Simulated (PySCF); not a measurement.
## Run report: BClF2 (charge +1), geometry relaxation

System: BClF2, charge +1, multiplicity 2.
Method: HF/3-21G, UHF (PySCF 2.14.0).

The atoms were displaced at random from an optimised geometry. The geometry is that of the parent species in another charge or spin state. Figures and captions count atoms from 1; the log counts them from 0 in places.

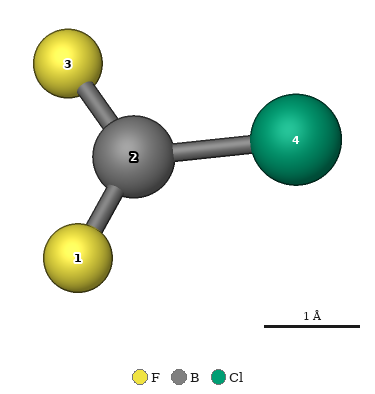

**Figure 1.** The starting structure (ball-and-stick view, seen at a tilt; atoms are numbered from 1 in the order of the input).

Input (job.py):
```python
import numpy
from pyscf import gto, scf, symm
from pyscf.hessian import thermo
from pyscf.geomopt.geometric_solver import kernel as optimise

molecule = gto.M(
    atom='''
F     -0.158100    -1.286019    -0.540867
B     -0.065335    -0.081760    -0.058930
F     -1.020729     0.857918    -0.296009
Cl     1.306889     0.364691     0.884788
''',
    verbose=3,
    basis='3-21g',
    max_memory=1860,
    charge=1,
    spin=1,
)

hf = scf.UHF(molecule)
hf.conv_tol = 1e-10
hf = hf.newton()
converged, mol_eq = optimise(hf, maxsteps=80)
print('converged:', converged)
print(mol_eq.tostring())

hf.reset(mol_eq)
molecule = mol_eq
hf.kernel()
energy = hf.e_tot
print('E(%s) = %.9f' % ('HF', energy))
hess = hf.Hessian().kernel()
modes = thermo.harmonic_analysis(molecule, hess)
print('frequencies (1/cm)', numpy.round(modes['freq_wavenumber'], 1))
symm.geom.TOLERANCE = 1e-3  # for the symmetry number
th = thermo.thermo(hf, modes['freq_au'], 298.15, 101325)
thermo.dump_thermo(molecule, th)
```

Machine: 1 thread of AMD EPYC (Zen 5), 64 GiB of memory available, shared host.

Run as:
```bash
OMP_NUM_THREADS=1 python job.py
```

Log:
```
#|     Arguments passed to driver run_optimizer():      |#
customengine              <pyscf.geomopt.geometric_solver.PySCFEngine object>
maxiter                   80
----------------------------------------------------------
Custom engine selected.
Bonds will be generated from interatomic distances less than 1.20 times sum of covalent radii
12 internal coordinates being used (instead of 12 Cartesians)
Internal coordinate system (atoms numbered from 1):
Distance 1-2
Distance 2-3
Distance 2-4
Angle 1-2-4
Angle 3-2-4
Out-of-Plane 2-1-3-4
Translation-X 1-4
Translation-Y 1-4
Translation-Z 1-4
Rotation-A 1-4
Rotation-B 1-4
Rotation-C 1-4
<class 'geometric.internal.Distance'> : 3
<class 'geometric.internal.Angle'> : 2
<class 'geometric.internal.OutOfPlane'> : 1
<class 'geometric.internal.TranslationX'> : 1
<class 'geometric.internal.TranslationY'> : 1
<class 'geometric.internal.TranslationZ'> : 1
<class 'geometric.internal.RotationA'> : 1
<class 'geometric.internal.RotationB'> : 1
<class 'geometric.internal.RotationC'> : 1
> ===== Optimization Info: ====
> Job type: Energy minimization
> Maximum number of optimization cycles: 80
> Initial / maximum trust radius (Angstrom): 0.100 / 0.300
> Convergence Criteria:
> Will converge when all 5 criteria are reached:
>  |Delta-E| < 1.00e-06
>  RMS-Grad  < 3.00e-04
>  Max-Grad  < 4.50e-04
>  RMS-Disp  < 1.20e-03
>  Max-Disp  < 1.80e-03
> === End Optimization Info ===

Geometry optimization cycle 1
Cartesian coordinates (Angstrom)
 Atom        New coordinates             dX        dY        dZ
   F  -0.158100  -1.286019  -0.540867    0.000000  0.000000  0.000000
   B  -0.065335  -0.081760  -0.058930    0.000000  0.000000  0.000000
   F  -1.020729   0.857918  -0.296009    0.000000 -0.000000  0.000000
  Cl   1.306889   0.364691   0.884788    0.000000  0.000000 -0.000000

WARN: Mole.unit (angstrom) is changed to Bohr

WARN: HOMO -0.464877282676845 >= LUMO -0.464877282676845

converged SCF energy = -679.362654484885  <S^2> = 0.7519612  2S+1 = 2.0019602
--------------- SecondOrderUHF_Scanner gradients ---------------
         x                y                z
0 F    -0.0094787181     0.0061790001    -0.0040763744
1 B     0.1130595874    -0.0165589732     0.0617542778
2 F    -0.0445701381     0.0302813237    -0.0164178119
3 Cl    -0.0590107311    -0.0199013506    -0.0412600915
----------------------------------------------
cycle 1: E = -679.362654485  dE = -679.363  norm(grad) = 0.160526
Step    0 : Gradient = 8.026e-02/1.299e-01 (rms/max) Energy = -679.3626544849
Hessian Eigenvalues: 4.50000e-02 5.00000e-02 5.00000e-02 ... 3.31267e-01 5.27712e-01 6.70749e-01

Geometry optimization cycle 2
Cartesian coordinates (Angstrom)
 Atom        New coordinates             dX        dY        dZ
   F  -0.118908  -1.334074  -0.525449    0.039192 -0.048055  0.015418
   B  -0.143338  -0.091794  -0.132372   -0.078003 -0.010034 -0.073442
   F  -0.984880   0.899308  -0.251849    0.035849  0.041390  0.044160
  Cl   1.309850   0.381389   0.898652    0.002961  0.016698  0.013864
converged SCF energy = -679.379965170592  <S^2> = 0.75202173  2S+1 = 2.0020207
--------------- SecondOrderUHF_Scanner gradients ---------------
         x                y                z
0 F     0.0041043714    -0.0101354430     0.0007926428
1 B     0.0316700668     0.0080491773     0.0166980378
2 F    -0.0032203258     0.0115388709     0.0040940421
3 Cl    -0.0325541124    -0.0094526051    -0.0215847227
----------------------------------------------
cycle 2: E = -679.379965171  dE = -0.0173107  norm(grad) = 0.0569395
Step    1 : Displace = 7.261e-02/1.076e-01 (rms/max) Trust = 1.000e-01 (=) Grad = 2.847e-02/4.019e-02 (rms/max) E (change) = -679.3799651706 (-1.731e-02) Quality = 1.167
Hessian Eigenvalues: 4.55645e-02 5.00000e-02 5.00000e-02 ... 3.48797e-01 5.34783e-01 6.83573e-01

Geometry optimization cycle 3
Cartesian coordinates (Angstrom)
 Atom        New coordinates             dX        dY        dZ
   F  -0.166072  -1.311060  -0.557824   -0.047165  0.023014 -0.032375
   B  -0.169283  -0.094990  -0.113940   -0.025945 -0.003197  0.018432
   F  -1.003359   0.852198  -0.291120   -0.018479 -0.047110 -0.039271
  Cl   1.401439   0.408683   0.951865    0.091589  0.027293  0.053213
converged SCF energy = -679.385067033984  <S^2> = 0.7524469  2S+1 = 2.0024454
--------------- SecondOrderUHF_Scanner gradients ---------------
         x                y                z
0 F    -0.0060868096     0.0011251981    -0.0048624981
1 B     0.0007556246     0.0232928026     0.0122386373
2 F     0.0137861415    -0.0226846001    -0.0011848974
3 Cl    -0.0084549565    -0.0017334006    -0.0061912418
----------------------------------------------
cycle 3: E = -679.385067034  dE = -0.00510186  norm(grad) = 0.0396704
Step    2 : Displace = 7.226e-02/1.092e-01 (rms/max) Trust = 1.414e-01 (+) Grad = 1.984e-02/2.657e-02 (rms/max) E (change) = -679.3850670340 (-5.102e-03) Quality = 0.900
Hessian Eigenvalues: 4.70061e-02 5.00000e-02 5.00000e-02 ... 4.61927e-01 6.39428e-01 6.93433e-01

Geometry optimization cycle 4
Cartesian coordinates (Angstrom)
 Atom        New coordinates             dX        dY        dZ
   F  -0.147594  -1.326621  -0.544213    0.018478 -0.015561  0.013611
   B  -0.188210  -0.099376  -0.148412   -0.018927 -0.004386 -0.034473
   F  -1.020651   0.877717  -0.284490   -0.017292  0.025519  0.006630
  Cl   1.419179   0.403111   0.966097    0.017740 -0.005572  0.014232
converged SCF energy = -679.387179478606  <S^2> = 0.75266078  2S+1 = 2.002659
--------------- SecondOrderUHF_Scanner gradients ---------------
         x                y                z
0 F    -0.0018641335    -0.0002430786    -0.0006507583
1 B     0.0088255699     0.0021572260     0.0046187562
2 F    -0.0022353208    -0.0003343063    -0.0008932100
3 Cl    -0.0047261156    -0.0015798412    -0.0030747878
----------------------------------------------
cycle 4: E = -679.387179479  dE = -0.00211244  norm(grad) = 0.0121667
Step    3 : Displace = 3.112e-02/3.949e-02 (rms/max) Trust = 2.000e-01 (+) Grad = 6.083e-03/1.019e-02 (rms/max) E (change) = -679.3871794786 (-2.112e-03) Quality = 1.225
Hessian Eigenvalues: 4.94366e-02 5.00000e-02 5.00000e-02 ... 4.38895e-01 6.80442e-01 7.35511e-01

Geometry optimization cycle 5
Cartesian coordinates (Angstrom)
 Atom        New coordinates             dX        dY        dZ
   F  -0.136074  -1.332557  -0.544595    0.011520 -0.005936 -0.000383
   B  -0.217293  -0.108845  -0.155088   -0.029083 -0.009469 -0.006676
   F  -1.021568   0.889826  -0.285513   -0.000918  0.012109 -0.001023
  Cl   1.437660   0.406406   0.974178    0.018481  0.003295  0.008081
converged SCF energy = -679.387679329278  <S^2> = 0.7528267  2S+1 = 2.0028247
--------------- SecondOrderUHF_Scanner gradients ---------------
         x                y                z
0 F     0.0009744657     0.0004709963    -0.0000079464
1 B     0.0024689115    -0.0018234034     0.0026138801
2 F    -0.0011026271     0.0023487457    -0.0005832102
3 Cl    -0.0023407501    -0.0009963387    -0.0020227236
----------------------------------------------
cycle 5: E = -679.387679329  dE = -0.000499851  norm(grad) = 0.00592114
Step    4 : Displace = 2.069e-02/3.125e-02 (rms/max) Trust = 2.828e-01 (+) Grad = 2.961e-03/4.031e-03 (rms/max) E (change) = -679.3876793293 (-4.999e-04) Quality = 1.181
Hessian Eigenvalues: 4.13954e-02 5.00000e-02 5.00000e-02 ... 4.76050e-01 6.80224e-01 7.58286e-01

Geometry optimization cycle 6
Cartesian coordinates (Angstrom)
 Atom        New coordinates             dX        dY        dZ
   F  -0.140939  -1.336172  -0.543826   -0.004865 -0.003615  0.000769
   B  -0.223350  -0.108739  -0.171470   -0.006057  0.000106 -0.016382
   F  -1.026174   0.888404  -0.284111   -0.004605 -0.001422  0.001402
  Cl   1.453188   0.411337   0.988389    0.015528  0.004931  0.014210
converged SCF energy = -679.387809256171  <S^2> = 0.75297108  2S+1 = 2.0029689
--------------- SecondOrderUHF_Scanner gradients ---------------
         x                y                z
0 F     0.0001790190     0.0002874411     0.0006365999
1 B     0.0003039051     0.0005567135    -0.0006805804
2 F     0.0001032018    -0.0003911905     0.0003566708
3 Cl    -0.0005861259    -0.0004529640    -0.0003126904
----------------------------------------------
cycle 6: E = -679.387809256  dE = -0.000129927  norm(grad) = 0.00152407
Step    5 : Displace = 1.444e-02/2.151e-02 (rms/max) Trust = 3.000e-01 (+) Grad = 7.620e-04/9.303e-04 (rms/max) E (change) = -679.3878092562 (-1.299e-04) Quality = 1.029
Hessian Eigenvalues: 3.49508e-02 5.00000e-02 5.00000e-02 ... 4.68185e-01 6.78332e-01 7.61576e-01

Geometry optimization cycle 7
Cartesian coordinates (Angstrom)
 Atom        New coordinates             dX        dY        dZ
   F  -0.142012  -1.337251  -0.546281   -0.001073 -0.001079 -0.002455
   B  -0.226611  -0.110947  -0.170226   -0.003262 -0.002209  0.001244
   F  -1.026051   0.888973  -0.285216    0.000123  0.000568 -0.001106
  Cl   1.457400   0.414056   0.990706    0.004212  0.002719  0.002317
converged SCF energy = -679.387820700919  <S^2> = 0.75300966  2S+1 = 2.0030074
--------------- SecondOrderUHF_Scanner gradients ---------------
         x                y                z
0 F     0.0001623509    -0.0002030463     0.0001056479
1 B     0.0001122337     0.0002291227    -0.0000545570
2 F    -0.0002183444     0.0001552888     0.0000097845
3 Cl    -0.0000562401    -0.0001813651    -0.0000608754
----------------------------------------------
cycle 7: E = -679.387820701  dE = -1.14447e-05  norm(grad) = 0.000508393
Step    6 : Displace = 3.785e-03/5.463e-03 (rms/max) Trust = 3.000e-01 (=) Grad = 2.542e-04/2.806e-04 (rms/max) E (change) = -679.3878207009 (-1.144e-05) Quality = 1.191
Hessian Eigenvalues: 3.27580e-02 5.00000e-02 5.00000e-02 ... 4.63488e-01 6.82552e-01 7.79917e-01

Geometry optimization cycle 8
Cartesian coordinates (Angstrom)
 Atom        New coordinates             dX        dY        dZ
   F  -0.142924  -1.337574  -0.547298   -0.000912 -0.000324 -0.001016
   B  -0.227184  -0.111867  -0.169860   -0.000573 -0.000919  0.000365
   F  -1.025320   0.888808  -0.285215    0.000731 -0.000164  0.000002
  Cl   1.458154   0.415463   0.991354    0.000754  0.001407  0.000649
converged SCF energy = -679.387821862248  <S^2> = 0.75301843  2S+1 = 2.0030162
--------------- SecondOrderUHF_Scanner gradients ---------------
         x                y                z
0 F     0.0000674083    -0.0000508995     0.0000116575
1 B    -0.0000598711     0.0001245808     0.0000317359
2 F    -0.0000548211    -0.0000065649    -0.0000434503
3 Cl     0.0000472839    -0.0000671164     0.0000000570
----------------------------------------------
cycle 8: E = -679.387821862  dE = -1.16133e-06  norm(grad) = 0.000197634
Step    7 : Displace = 1.303e-03/1.677e-03 (rms/max) Trust = 3.000e-01 (=) Grad = 9.882e-05/1.418e-04 (rms/max) E (change) = -679.3878218622 (-1.161e-06) Quality = 1.222
Hessian Eigenvalues: 3.51769e-02 4.99998e-02 5.00000e-02 ... 4.74025e-01 6.81066e-01 7.79958e-01

Geometry optimization cycle 9
Cartesian coordinates (Angstrom)
 Atom        New coordinates             dX        dY        dZ
   F  -0.143437  -1.337812  -0.547706   -0.000513 -0.000238 -0.000409
   B  -0.227035  -0.112254  -0.169814    0.000149 -0.000388  0.000047
   F  -1.024762   0.888740  -0.284955    0.000558 -0.000069  0.000260
  Cl   1.457959   0.416157   0.991457   -0.000195  0.000694  0.000102
converged SCF energy = -679.387822088009  <S^2> = 0.75301838  2S+1 = 2.0030161
--------------- SecondOrderUHF_Scanner gradients ---------------
         x                y                z
0 F     0.0000160248    -0.0000032516    -0.0000100199
1 B    -0.0000598426     0.0000687202     0.0000328646
2 F     0.0000051537    -0.0000470294    -0.0000312236
3 Cl     0.0000386640    -0.0000184393     0.0000083789
----------------------------------------------
cycle 9: E = -679.387822088  dE = -2.2576e-07  norm(grad) = 0.000121942
```

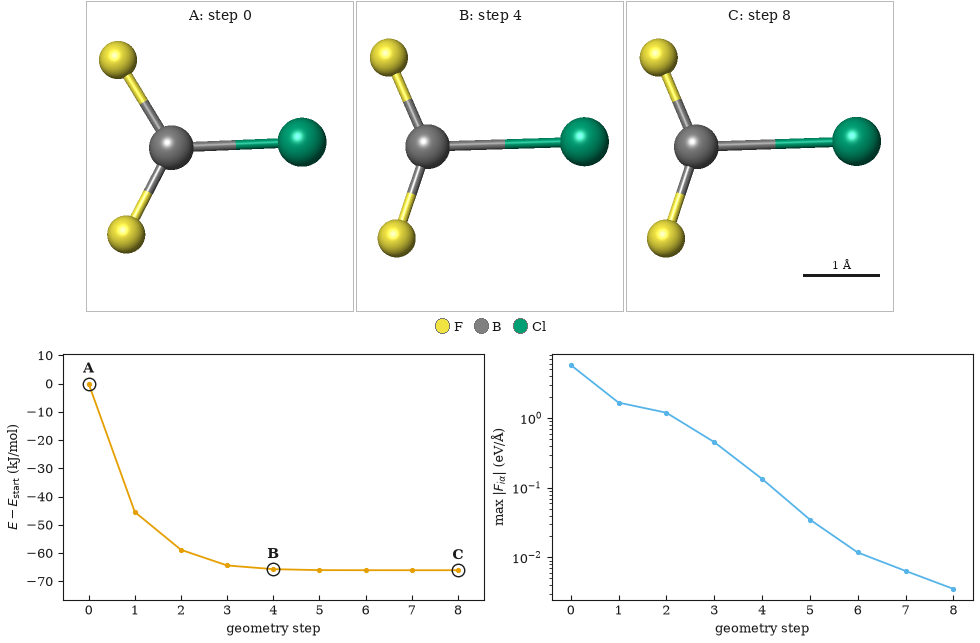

**Figure 2.** Frames of the relaxation (ball-and-stick view, seen at a tilt) above the curves, on which the letters mark them (steps are counted from 0).

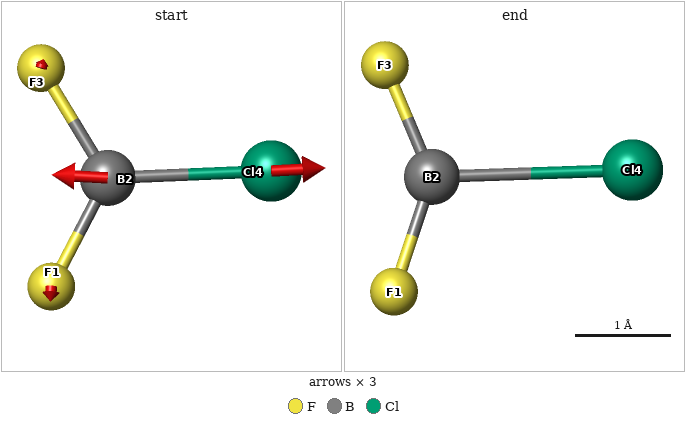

**Figure 3.** Before (left) and after (right) the relaxation, at one scale (ball-and-stick view, seen at a tilt). The red arrows give the displacements, magnified 3 times. The largest move after the best rigid fit is that of B2, 0.20 Å. Largest moves by element: B 0.20 Å, Cl 0.19 Å, F 0.05 Å. Distances before and after: B2–Cl4 1.724 → 2.114 Å, B2–F3 1.361 → 1.285 Å, F1–B2 1.300 → 1.285 Å. Among the angles that change: F1–B2–F3 121.7° → 139.2°, F1–B2–Cl4 120.0° → 110.4°, F3–B2–Cl4 118.4° → 110.4°. Over 8 geometry steps the energy falls by 66.1 kJ/mol. The largest force component goes from 5.8 to 0.0035 eV/Å. (Atoms are counted from 1 in the order of the input.)

```
Step    8 : Displace = 6.269e-04/7.205e-04 (rms/max) Trust = 3.000e-01 (=) Grad = 6.097e-05/9.687e-05 (rms/max) E (change) = -679.3878220880 (-2.258e-07) Quality = 1.326
Hessian Eigenvalues: 3.51769e-02 4.99998e-02 5.00000e-02 ... 4.74025e-01 6.81066e-01 7.79958e-01
Converged! =D

converged: True
F          -0.14343701       -1.33781203       -0.54770648
B          -0.22703532       -0.11225418       -0.16981377
F          -1.02476193        0.88873960       -0.28495456
Cl          1.45795926        0.41615661        0.99145681

WARN: HOMO -0.451566000172313 >= LUMO -0.451566000172313

converged SCF energy = -679.387822088025  <S^2> = 0.75301838  2S+1 = 2.0030161
E(HF) = -679.387822088
frequencies (1/cm) [ 218.5  240.3  456.2  501.8 1138.5 1930.6]
temperature 298.1500 [K]
pressure 101325.00 [Pa]
Rotational constants [GHz] 9.16759 4.00439 2.78702
Symmetry number 1
Zero-point energy (ZPE) 0.01022 [Eh]   26832.026 [J/mol]
                           tot       elec      trans        rot        vib
Entropy [J/mol/K]       298.727      5.763    164.044    106.922     21.998
Cv [J/mol/K]             51.925      0.000     12.472     12.472     26.982
Cp [J/mol/K]             60.240      0.000     20.786     12.472     26.982
Internal energy [J/mol]                      3718.434   3718.434  30864.813
Internal energy [Eh]   -679.37323  -679.38782
Enthalpy [J/mol]                             6197.391   3718.434  30864.813
Enthalpy [Eh]          -679.37229
Gibbs free energy [J/mol]                  -42712.228 -28160.465  24306.171
Gibbs free energy [Eh] -679.40621
```

Trajectory as extended XYZ (Å, eV, eV/Å), 9 frames, from step=0 to step=8:
```
4
Properties=species:S:1:pos:R:3:forces:R:3 step=0 energy=-18486.39959
F    -0.1581   -1.2860   -0.5409    0.4874  -0.3177   0.2096
B    -0.0653   -0.0818   -0.0589   -5.8138   0.8515  -3.1755
F    -1.0207    0.8579   -0.2960    2.2919  -1.5571   0.8442
Cl    1.3069    0.3647    0.8848    3.0345   1.0234   2.1217
4
Properties=species:S:1:pos:R:3:forces:R:3 step=1 energy=-18486.87064
F    -0.1189   -1.3341   -0.5254   -0.2111   0.5212  -0.0408
B    -0.1433   -0.0918   -0.1324   -1.6285  -0.4139  -0.8586
F    -0.9849    0.8993   -0.2518    0.1656  -0.5934  -0.2105
Cl    1.3098    0.3814    0.8987    1.6740   0.4861   1.1099
4
Properties=species:S:1:pos:R:3:forces:R:3 step=2 energy=-18487.00947
F    -0.1661   -1.3111   -0.5578    0.3130  -0.0579   0.2500
B    -0.1693   -0.0950   -0.1139   -0.0389  -1.1978  -0.6293
F    -1.0034    0.8522   -0.2911   -0.7089   1.1665   0.0609
Cl    1.4014    0.4087    0.9519    0.4348   0.0891   0.3184
4
Properties=species:S:1:pos:R:3:forces:R:3 step=3 energy=-18487.06695
F    -0.1476   -1.3266   -0.5442    0.0959   0.0125   0.0335
B    -0.1882   -0.0994   -0.1484   -0.4538  -0.1109  -0.2375
F    -1.0207    0.8777   -0.2845    0.1149   0.0172   0.0459
Cl    1.4192    0.4031    0.9661    0.2430   0.0812   0.1581
4
Properties=species:S:1:pos:R:3:forces:R:3 step=4 energy=-18487.08055
F    -0.1361   -1.3326   -0.5446   -0.0501  -0.0242   0.0004
B    -0.2173   -0.1088   -0.1551   -0.1270   0.0938  -0.1344
F    -1.0216    0.8898   -0.2855    0.0567  -0.1208   0.0300
Cl    1.4377    0.4064    0.9742    0.1204   0.0512   0.1040
4
Properties=species:S:1:pos:R:3:forces:R:3 step=5 energy=-18487.08409
F    -0.1409   -1.3362   -0.5438   -0.0092  -0.0148  -0.0327
B    -0.2233   -0.1087   -0.1715   -0.0156  -0.0286   0.0350
F    -1.0262    0.8884   -0.2841   -0.0053   0.0201  -0.0183
Cl    1.4532    0.4113    0.9884    0.0301   0.0233   0.0161
4
Properties=species:S:1:pos:R:3:forces:R:3 step=6 energy=-18487.08440
F    -0.1420   -1.3373   -0.5463   -0.0083   0.0104  -0.0054
B    -0.2266   -0.1109   -0.1702   -0.0058  -0.0118   0.0028
F    -1.0261    0.8890   -0.2852    0.0112  -0.0080  -0.0005
Cl    1.4574    0.4141    0.9907    0.0029   0.0093   0.0031
4
Properties=species:S:1:pos:R:3:forces:R:3 step=7 energy=-18487.08443
F    -0.1429   -1.3376   -0.5473   -0.0035   0.0026  -0.0006
B    -0.2272   -0.1119   -0.1699    0.0031  -0.0064  -0.0016
F    -1.0253    0.8888   -0.2852    0.0028   0.0003   0.0022
Cl    1.4582    0.4155    0.9914   -0.0024   0.0035   0.0000
4
Properties=species:S:1:pos:R:3:forces:R:3 step=8 energy=-18487.08444
F    -0.1434   -1.3378   -0.5477   -0.0008   0.0002   0.0005
B    -0.2270   -0.1123   -0.1698    0.0031  -0.0035  -0.0017
F    -1.0248    0.8887   -0.2850   -0.0003   0.0024   0.0016
Cl    1.4580    0.4162    0.9915   -0.0020   0.0009  -0.0004
```

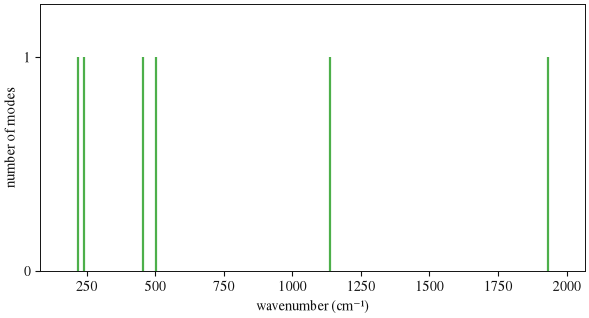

**Figure 4.** Harmonic vibrational wavenumbers from the force constants; neighbouring modes closer than 8 cm⁻¹ are counted in one stick. 6 modes from 219 to 1931 cm⁻¹, none imaginary.

Key numbers:

```json
{"quantity": "outcome", "value": "converged"}
{"quantity": "total energy", "value": "−679.387822 hartree"}
{"quantity": "basis functions", "value": "40"}
{"quantity": "⟨S²⟩", "value": "0.753"}
{"quantity": "zero-point energy", "value": "0.010220 hartree"}
{"quantity": "wavenumbers, lowest and highest", "value": "219 and 1931 cm⁻¹"}
{"quantity": "wall time", "value": "4.8 s"}
{"quantity": "peak memory", "value": "0.14 GiB"}
```

Remarks:

The record of the run, not the program, notes: dipole of an ion depends on the origin; symmetry number missed.
